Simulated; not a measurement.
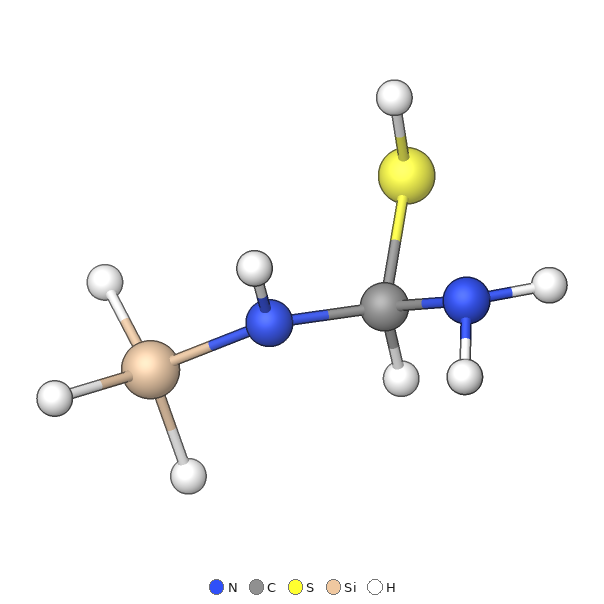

The picture shows the input geometry.

Input:

```yaml
crystal:
  periodic: [false, false, false]
  atoms:
    - {symbol: N, position_ang: [-0.574081, 1.866341, 0.441128]}
    - {symbol: C, position_ang: [-0.631246, 0.450944, 0.180315]}
    - {symbol: S, position_ang: [-1.366833, -0.381667, 1.659728]}
    - {symbol: N, position_ang: [0.665052, 0.014449, -0.212961]}
    - {symbol: Si, position_ang: [0.967540, -1.497782, -0.993381]}
    - {symbol: H, position_ang: [-1.466688, 2.212238, 0.766375]}
    - {symbol: H, position_ang: [-0.304032, 2.362409, -0.400695]}
    - {symbol: H, position_ang: [-1.338959, 0.153780, -0.609014]}
    - {symbol: H, position_ang: [-0.496395, 0.150614, 2.534200]}
    - {symbol: H, position_ang: [1.379909, 0.400497, 0.389387]}
    - {symbol: H, position_ang: [0.015353, -1.608743, -2.129294]}
    - {symbol: H, position_ang: [0.800421, -2.702065, -0.133448]}
    - {symbol: H, position_ang: [2.370359, -1.455716, -1.477640]}
basis:
  gaussian: {orbitals: "6-31G*"}
magnetization: {spin_polarized: true, initial_magnetization: 0}
hamiltonian: {xc: {name: r2SCAN}, dispersion: d3bjatm}
md: {timestep: 1 fs, n_steps: 20, ensemble: nvt_nose_hoover, temperature: 700, initial_velocities: maxwell_boltzmann, seed: 556}
```

Command:

```sh
dft run in.yaml --threads 4 --pin off --events-out ev --progress --plain --max-ram 10444MiB
```

Result (its end):

```
mean field -22854.90337481 eV, -839.9022074144 hartree, gradient 2.5e-5 eV, S^2 0.000000; 1 other end points of the search recorded, 0 dependent functions left out
the calculation of the forces begins
reference -22854.90338639 eV, -839.9022078398 hartree; 29, 29 occupied and 70, 70 virtual orbitals, 1303 factors
md step    20: t =    20.00 fs  T =   368.4 K  F+E_penalty+E_count = -22854.99641375 eV  E_kin = 0.523792 eV  conserved = -22854.48093024 eV  (33 SCF iters, 3 dispersion substeps)
Total energy: -22854.99642533 eV, -839.9056269578 hartree
Atom 0 at    -0.571122     1.802110     0.511596 Å, force    -0.701651    -0.027348     0.962448 eV/Å
Atom 1 at    -0.617482     0.422981     0.132691 Å, force    -3.039398    -0.057529     0.161774 eV/Å
Atom 2 at    -1.442015    -0.336044     1.728895 Å, force     0.481803    -0.519879    -0.290092 eV/Å
Atom 3 at     0.653782     0.043570    -0.269030 Å, force     1.775659    -1.062324     0.219189 eV/Å
Atom 4 at     1.032110    -1.527993    -1.047059 Å, force     0.945074     1.432332     0.543184 eV/Å
Atom 5 at    -1.446440     2.304261     0.413643 Å, force    -0.309447    -0.327237     0.251711 eV/Å
Atom 6 at     0.046509     2.198750    -0.116407 Å, force     1.743913     1.538965    -1.782410 eV/Å
Atom 7 at    -1.421500     0.163281    -0.637794 Å, force     1.143998     0.110539     0.520281 eV/Å
Atom 8 at    -0.502787     0.311081     2.449845 Å, force    -0.183123    -0.079785     0.231209 eV/Å
Atom 9 at     1.350112     0.390011     0.420213 Å, force    -0.431741    -0.254593    -0.499904 eV/Å
Atom 10 at    -0.080021    -1.646696    -1.933644 Å, force    -0.967866    -0.547302    -0.682528 eV/Å
Atom 11 at     1.277353    -2.648444    -0.110747 Å, force    -0.164634    -0.184486     0.028887 eV/Å
Atom 12 at     2.280342    -1.347480    -1.882168 Å, force    -0.292587    -0.021353     0.336251 eV/Å
Dipole moment:     0.308165     0.251611    -0.383882 e Å
```

The calculation finished and met its thresholds.

Timing: the run behind this (13 atoms in its input) needed 1.7 min of wall time on 4 threads of Arm Neoverse V1. The host was shared, and the program was a development build.
